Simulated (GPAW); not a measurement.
## 1T-MnO2 monolayer: simulated STM images

Wanted: filled- and empty-state images of 1T-MnO2 monolayer, with its work function.

Program: GPAW 26.7.0. Level of theory: GPAW, PAW setups; layer in a repeated cell with vacuum, relaxation of atoms and in-plane cell, in the first sound run; inputs show where later runs differ. Results are calculated unless marked as measured.

**1. The structure**

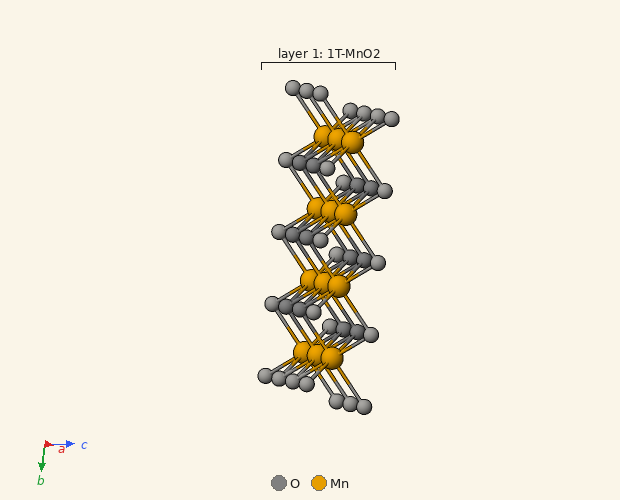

The cell as given, from the side, with the c axis across the page (oxygen grey, manganese orange). 2×3×1 cells are drawn. Some periodic images of atoms are drawn too.

The cell holds 3 atoms: 2 O and 1 Mn. Cell: a = 2.784 Å, b = 2.784 Å, c = 20.141 Å, α = 90.0°, β = 90.0°, γ = 120.0°. Vacuum lies along c.

**2. Relaxation**

The atoms are relaxed first, since the surface dipole, and with it the work function, follows the positions of the outer layers.

run.py

```python
import json
import numpy as np
from ase import Atoms
from ase.filters import FrechetCellFilter
from ase.optimize import BFGS
from gpaw import GPAW, PW

slab = Atoms(
    ['O', 'Mn', 'O'],
    positions=[
        [1.39188, 0.80360, 9.00000],
        [0.00000, 0.00000, 10.07036],
        [-0.00000, 1.60720, 11.14072]],
    cell=[[2.78375, 0.0, 0.0], [-1.39188, 2.4108, 0.0], [0.0, 0.0, 20.1407]],
    pbc=[True, True, True],
    magmoms=[0.0, 4.0, 0.0])

slab.calc = GPAW(mode=PW(600), xc='PBE', kpts={'size': (12, 12, 1), 'gamma': True},
                 occupations={'name': 'fermi-dirac', 'width': 0.05}, nbands='160%',
                 convergence={'density': 1e-05}, maxiter=200,
                 symmetry={'tolerance': 1e-3}, txt='slab.txt')
result = {}
# The in-plane cell is free; stress needs a cell that repeats along all three vectors
path = []
opt = BFGS(FrechetCellFilter(slab, mask=[1, 1, 0, 0, 0, 1]), maxstep=0.2)
opt.attach(lambda: path.append((slab.get_potential_energy(), slab.positions.tolist(), slab.get_forces().tolist())))
result['relaxed'] = bool(opt.run(fmax=0.02, steps=45))
result['path'] = path
result['cell'] = slab.cell.tolist()
print('in-plane lattice', slab.cell.cellpar().round(4)[[0, 1, 5]])
energy = slab.get_potential_energy()
fermi = slab.calc.get_fermi_level()
v = slab.calc.get_electrostatic_potential().mean((0, 1)) - fermi
n = slab.calc.get_pseudo_density().mean((0, 1))
L = slab.cell[2, 2]
z = np.arange(len(v)) * L / len(v)
low, high = slab.positions[:, 2].min(), slab.positions[:, 2].max()
below, above = np.interp([low - 6.8, high + 6.8], z, v)
slopes = [np.interp(x, z, np.gradient(v, z)) for x in (low - 6.8, high + 6.8)]
eps = np.array([[slab.calc.get_eigenvalues(k, s) for k in range(len(slab.calc.get_ibz_k_points()))]
                for s in range(slab.calc.get_number_of_spins())]) - fermi
top, bottom = eps[eps < 0].max(), eps[eps > 0].min()
dipole = slab.get_dipole_moment()[2]
print(f'energy {energy:.4f} eV, Fermi level {fermi:.4f} eV, dipole {dipole:.5f} e A')
print(f'potential 6.8 A off the faces, from the Fermi level: lower {below:.4f} eV, upper {above:.4f} eV')
print(f'slope of the potential there: lower {slopes[0]:.5f}, upper {slopes[1]:.5f} eV/A')
print(f'nearest levels on the mesh: {top:.4f} and {bottom:.4f} eV')
print('magnetic moment', round(slab.get_magnetic_moment(), 3))
result.update(energy=energy, fermi=fermi, dipole=dipole, below=below, above=above, slopes=slopes, edges=[top, bottom],
              z=z.tolist(), v=v.tolist(), n=n.tolist(), positions=slab.positions.tolist(),
              forces=slab.get_forces(apply_constraint=False).tolist(), moments=slab.get_magnetic_moments().tolist())
json.dump(result, open('result.json', 'w'))
```

On the command line:

```console
$ OMP_NUM_THREADS=1 OPENBLAS_NUM_THREADS=1 python run.py
```

The program printed:

```text
Step          Energy          fmax
BFGS:    0      -24.545807        1.175616
BFGS:    1      -24.584340        0.888409
BFGS:    2      -24.663734        0.536510
BFGS:    3      -24.679014        0.442860
BFGS:    4      -24.725821        0.008994
in-plane lattice [  2.8524   2.8524 120.0001]
energy -24.7258 eV, Fermi level -4.5182 eV, dipole 0.00013 e A
potential 6.8 A off the faces, from the Fermi level: lower 7.1704 eV, upper 7.1695 eV
slope of the potential there: lower -0.00006, upper 0.00047 eV/A
nearest levels on the mesh: -0.6018 and 0.5087 eV
magnetic moment 3.0
```

It took 5.1 min on 1 thread of Arm Neoverse V2, shared host; peak memory 0.44 GiB.

This step gave:

| Quantity | Value |
| --- | --- |
| dipole along the normal | 1.27e-4 e·Å |
| levels nearest the Fermi level on the mesh | -0.6018, 0.5087 eV from the Fermi level |
| site moments | 0.03521, 2.820, 0.03521 μB |
| sum of the site moments | 2.891 μB |

Table of electrostatic potential energy of an electron (without an applied field's), less the Fermi level, planar mean by z:

```tsv
z (Å)	electrostatic potential energy of an electron (without an applied field's), less the Fermi level, planar mean (eV)
0	7.17
2	7.17
4	7.17
6	7.17
8	6.67
10	-17.0
12	6.33
14	7.17
16	7.17
18	7.17
20	7.17
```

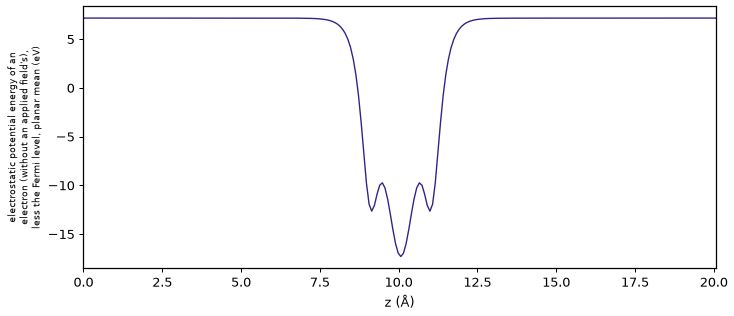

Electrostatic potential energy of an electron (without an applied field's), less the Fermi level, planar mean against z.

The pseudo valence density, planar mean by z:

```tsv
z (Å)	pseudo valence density, planar mean (e/Å³)
6	2.8e-5
7	9.5e-4
8	0.0407
9	0.993
10	2.43
11	1.06
12	0.0717
13	0.00160
14	4.7e-5
```

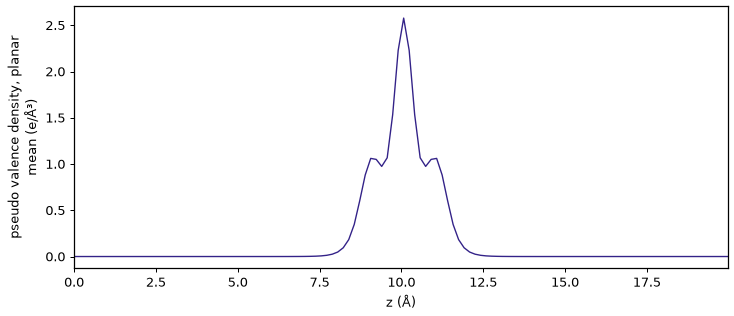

Pseudo valence density, planar mean against z.

Site moment by atom:

```tsv
atom	site moment (μB)
O1	0.04
Mn2	2.82
O3	0.04
```

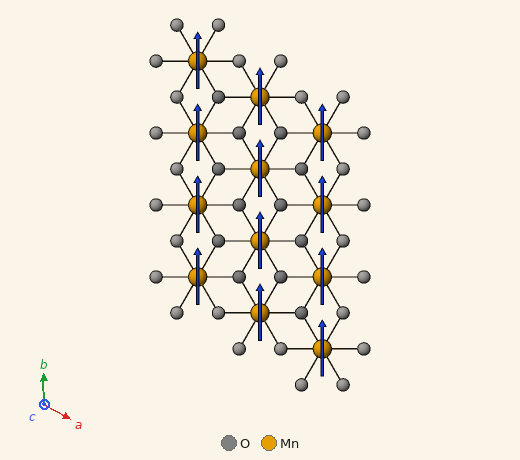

Site moment as arrows, the longest 2.82 μB. Up and down stand for the sign. Arrows give size and sign along the axis of quantisation, drawn up and down the page. 2×3×1 cells are drawn. Some periodic images of atoms are drawn too.

The relaxation lowered the energy of the cell by 0.180 eV (energies extrapolated to zero smearing; the optimiser's log prints free energies). The largest force left on a free atom is 0.0085 eV/Å.

**3. The slab's potential**

With the geometry fixed, the planar mean of the potential gives the vacuum level on each side.

This step: GPAW, PAW setups; slab in vacuum (GPAW 26.7.0).

The cell differs from the one that the last finished run ended in (c 20.141 → 19.958 Å).

run.py

```python
import json
import numpy as np
from ase import Atoms
from ase.dft.stm import STM
from gpaw import GPAW, PW

slab = Atoms(
    ['O', 'Mn', 'O'],
    positions=[
        [1.42619, 0.82341, 9.00000],
        [-0.00000, 0.00000, 9.97885],
        [0.00000, 1.64682, 10.95770]],
    cell=[[2.85237, 0.0, 0.0], [-1.42619, 2.47023, 0.0], [0.0, 0.0, 19.9577]],
    pbc=[True, True, False],
    magmoms=[0.0, 4.0, 0.0])

slab.calc = GPAW(mode=PW(500), xc='PBE', kpts={'size': (12, 12, 1), 'gamma': True},
                 occupations={'name': 'fermi-dirac', 'width': 0.05}, nbands='160%',
                 convergence={'density': 1e-05}, maxiter=200,
                 poissonsolver={'dipolelayer': 'xy'},
                 symmetry={'tolerance': 1e-3}, txt='slab.txt')
result = {}
energy = slab.get_potential_energy()
fermi = slab.calc.get_fermi_level()
v = slab.calc.get_electrostatic_potential().mean((0, 1)) - fermi
n = slab.calc.get_pseudo_density().mean((0, 1))
L = slab.cell[2, 2]
z = np.arange(len(v)) * L / len(v)
low, high = slab.positions[:, 2].min(), slab.positions[:, 2].max()
below, above = np.interp([low - 6.8, high + 6.8], z, v)
slopes = [np.interp(x, z, np.gradient(v, z)) for x in (low - 6.8, high + 6.8)]
eps = np.array([[slab.calc.get_eigenvalues(k, s) for k in range(len(slab.calc.get_ibz_k_points()))]
                for s in range(slab.calc.get_number_of_spins())]) - fermi
top, bottom = eps[eps < 0].max(), eps[eps > 0].min()
dipole = slab.get_dipole_moment()[2]
print(f'energy {energy:.4f} eV, Fermi level {fermi:.4f} eV, dipole {dipole:.5f} e A')
print(f'potential 6.8 A off the faces, from the Fermi level: lower {below:.4f} eV, upper {above:.4f} eV')
print(f'slope of the potential there: lower {slopes[0]:.5f}, upper {slopes[1]:.5f} eV/A')
print(f'nearest levels on the mesh: {top:.4f} and {bottom:.4f} eV')
print('magnetic moment', round(slab.get_magnetic_moment(), 3))
result.update(energy=energy, fermi=fermi, dipole=dipole, below=below, above=above, slopes=slopes, edges=[top, bottom],
              z=z.tolist(), v=v.tolist(), n=n.tolist(), positions=slab.positions.tolist(),
              forces=slab.get_forces(apply_constraint=False).tolist(), moments=slab.get_magnetic_moments().tolist())

# Images need the states of the whole zone, up to time reversal
slab.calc = slab.calc.fixed_density(symmetry={'point_group': False}, txt='states.txt', nbands='250%',
                                    convergence={'bands': 'CBM+1.3'})
stm = STM(slab)
result['stm'] = []
for bias in [-1.0, 1.0]:
    height = high + 3.0
    current = stm.get_averaged_current(bias, height)
    x, y, h = stm.scan(bias, current)
    i, f = divmod(height / L * stm.ldos.shape[2], 1)
    I = abs((1 - f) * stm.ldos[:, :, int(i)] + f * stm.ldos[:, :, int(i) + 1])
    print(f'bias {bias} V: mean current at 3.0 A {current:.4e}, corrugation {np.ptp(h):.4f} A')
    result['stm'].append(dict(bias=bias, current=current, h=(h - high).tolist(), I=I.tolist()))
json.dump(result, open('result.json', 'w'))
```

The program printed:

```text
energy -24.0414 eV, Fermi level -4.4868 eV, dipole -0.00005 e A
potential 6.8 A off the faces, from the Fermi level: lower 7.1655 eV, upper 7.1655 eV
slope of the potential there: lower -0.00086, upper 0.00086 eV/A
nearest levels on the mesh: -0.5988 and 0.5053 eV
magnetic moment 3.0
bias -1.0 V: mean current at 3.0 A 6.7387e-06, corrugation 0.2544 A
bias 1.0 V: mean current at 3.0 A 1.4407e-06, corrugation 0.2383 A
```

It took 3.5 min on 1 thread; peak memory 0.69 GiB.

This step gave:

```yaml
dipole_along_the_normal: -5.26e-5 e·Å
levels_nearest_the_fermi_level_on_the_mesh: -0.5988, 0.5053 eV from the Fermi level
upper_work_function: 7.165 eV
lower_work_function: 7.165 eV
site_moments: 0.03520, 2.820, 0.03520 μB
corrugation_minus_1: 0.2544 Å
corrugation_1: 0.2383 Å
upper_ionisation_energy: 7.764 eV
sum_of_the_site_moments: 2.890 μB
```

Table of electrostatic potential energy of an electron (without an applied field's), less the Fermi level, planar mean by z:

```tsv
z (Å)	electrostatic potential energy of an electron (without an applied field's), less the Fermi level, planar mean (eV)
0	7.17
2	7.17
4	7.16
6	7.16
8	6.45
10	-17.2
12	6.56
14	7.16
16	7.16
18	7.17
```

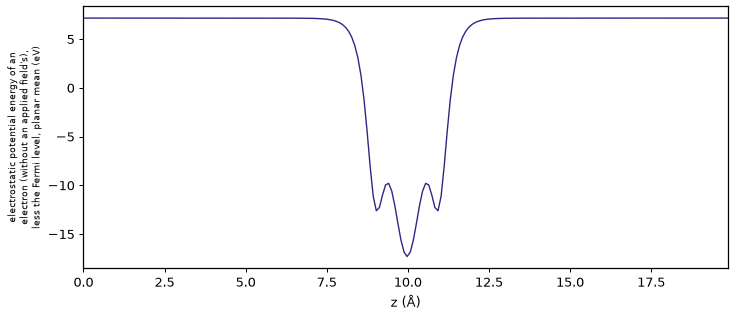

Electrostatic potential energy of an electron (without an applied field's), less the Fermi level, planar mean, plotted against z.

Pseudo valence density, planar mean against z:

```tsv
z (Å)	pseudo valence density, planar mean (e/Å³)
6	4.3e-5
7	0.00135
8	0.0576
9	1.04
10	2.46
11	1.04
12	0.0487
13	0.00118
14	3.8e-5
```

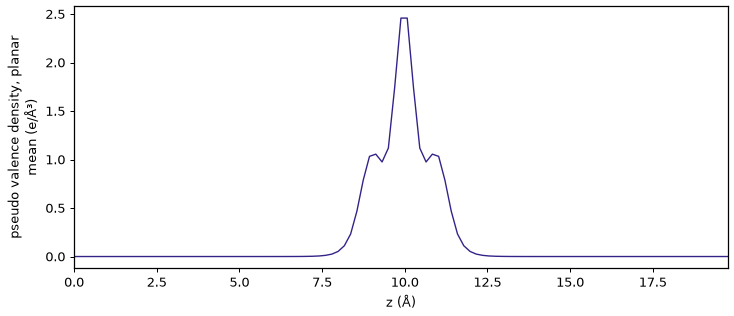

Pseudo valence density, planar mean, plotted against z.

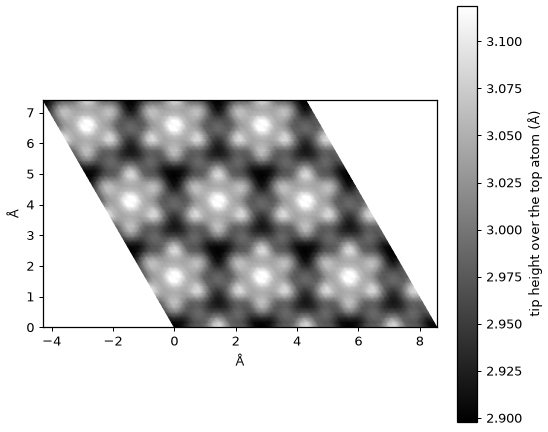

Tip height over the top atom over a1 and a2. Sample bias -1 V, constant current at the mean current 3.0 Å over the top atom. The cell is repeated, with its origin at the lower left corner.

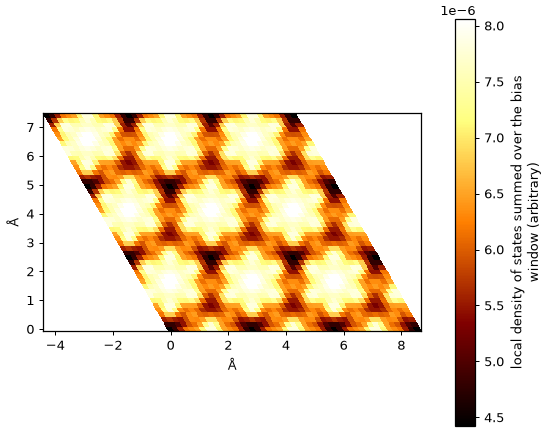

Local density of states summed over the bias window over a1 and a2. Sample bias -1 V, constant height 3.0 Å over the top atom. The cell is repeated, with its origin at the lower left corner.

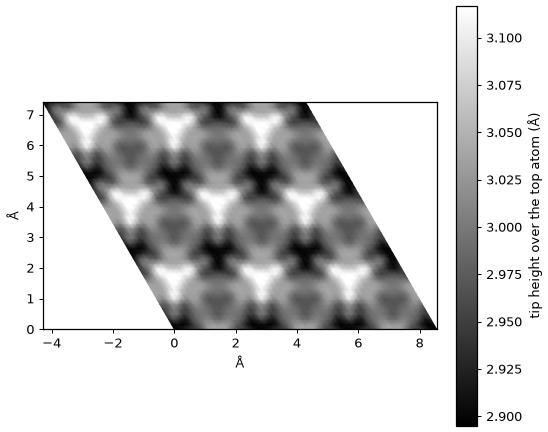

Tip height over the top atom over a1 and a2. Sample bias 1 V, constant current at the mean current 3.0 Å over the top atom. The cell is repeated, with its origin at the lower left corner.

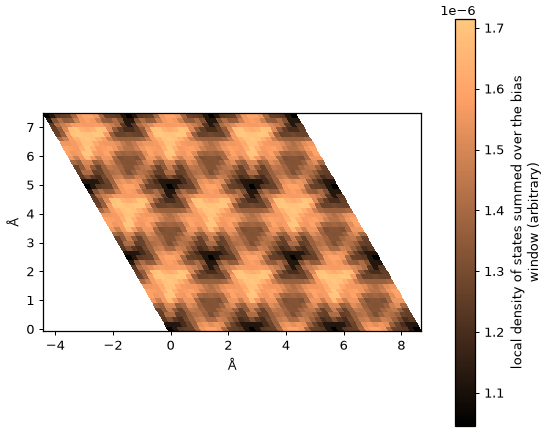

Local density of states summed over the bias window over a1 and a2. Sample bias 1 V, constant height 3.0 Å over the top atom. The cell is repeated, with its origin at the lower left corner.

Force by atom:

```tsv
atom	x (eV/Å)	y (eV/Å)	z (eV/Å)	size
O1	0.0000	0.0000	-0.0987	0.0987
Mn2	0.0000	0.0000	0.0000	0.0000
O3	0.0000	0.0000	0.0987	0.0987
```

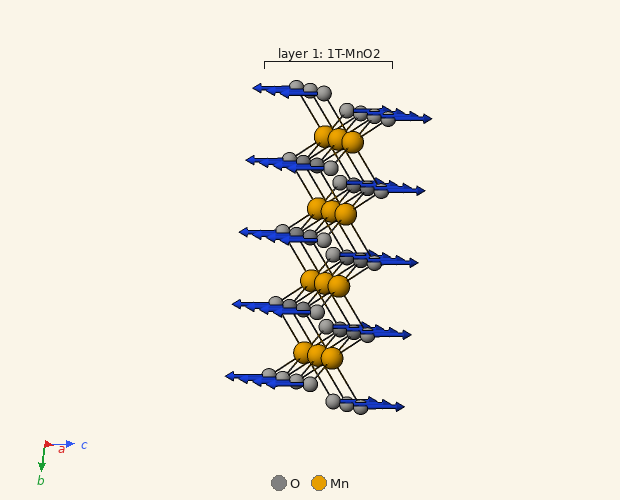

Force as arrows, the longest 0.0987 eV/Å. 2×3×1 cells are drawn. Some periodic images of atoms are drawn too.

The layer is gapped, so the Fermi level lies somewhere inside the gap, set by smearing and numerics, and these work functions are no property of the material; the band edges below the vacuum level are. The potential is flat to 8.6e-4 eV/Å where it is read, so the vacuum is wide enough.

**4. Outcome**

```yaml
work_function_both_faces_fermi_level_placed_in_the_gap_by_the_smearing: 7.17 eV
ionisation_energy_from_the_upper_face_highest_filled_level_on_the_mesh: 7.76 eV
electron_affinity_from_the_upper_face_lowest_empty_kohn_sham_level_on_the_mesh: 6.66 eV
dipole_along_the_normal: -5.3e-5 e Å, near the numerical noise
corrugation_at_minus_1_v: 0.254 Å as printed, 0.18 Å or less without short-wave noise
corrugation_at_1_v: 0.238 Å as printed, 0.20 Å or less without short-wave noise
```

What this shows: At -1 V and 1 V GPAW's map carries short-wave noise, which can't be real at this height: without waves under 1.5 Å it spans 0.18 Å against 0.25 Å printed and 0.20 Å against 0.24 Å printed. The reading below uses the filtered value, which may still be too high. The tip height varies by 0.18 to 0.20 Å over the cell, much the same at every bias tried. Negative sample bias images filled states, positive bias empty ones. The levels nearest the Fermi level on the mesh lie 1.10 eV apart, so the slab is gapped there: the smearing puts the Fermi level inside the gap, and from either face the ionisation energy is the work function plus 0.60 eV. Both are Kohn-Sham levels on the mesh, and semilocal gaps are too small, so the affinity tends to come out too large and the ionisation energy too small. The images are of Tersoff-Hamann type: an s-wave tip, no tip-sample forces, heights closer than in a microscope. Biases count from a Fermi level whose place in the gap is arbitrary, so only their reach past the band edges has a meaning. One magnetic start was tried; another order may lie lower. The layer's cell and atoms come from the relaxation; spin-orbit coupling and temperature are left out.

[Logs are printed without paths, hosts, clocks, repeated set-up lines and the standing remarks that a program may print on its own settings, such as how far it seeks lower states.]

[Hosts, paths, dates, database ids (printed as entryN), source tags and the programs' standing remarks are cut or masked in the printed files.]
